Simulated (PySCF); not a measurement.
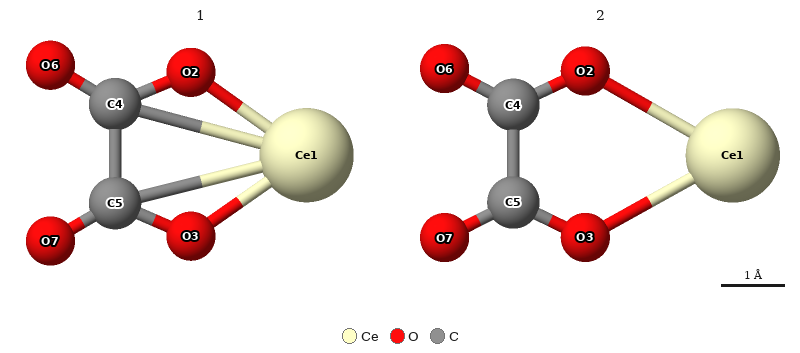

Two geometries of CeC2O4, drawn at one scale. One is the start of a relaxation, the other its converged end. Style: ball-and-stick. Shown face on.

All numbers below come from RKS PBE0, Ce lcecp-0-SVP with ECP48, O def2-SVP, C def2-SVP; non-relativistic Hamiltonian with scalar-relativistic core potentials; density fitting (PySCF 2.14.0). Settings: symmetry kept (C2v).

Which geometry has the lower energy?

Answer. Structure 1 is the relaxed one. The atom that moves furthest after the best rigid fit is Ce1 (0.42 Å). Largest moves by element: Ce 0.42 Å, O 0.11 Å, C 0.03 Å. Some distances before and after: Ce1–O2 2.707 → 2.265 Å, Ce1–C4 3.594 → 3.162 Å, O2–C4 1.275 → 1.319 Å, C4–O6 1.239 → 1.201 Å. Bond angles that change, for instance: O2–Ce1–O3 58.8° → 70.6°, Ce1–O3–C5 125.0° → 121.6°, C4–C5–O7 117.4° → 120.7°. Over 7 geometry steps the energy falls by 39.3 kcal/mol. Largest force component: 4.5 eV/Å at the start, 0.0043 eV/Å at the end. The run took 39 s on 2 threads of Arm Neoverse V2 (shared host), peak memory 0.9 GiB.
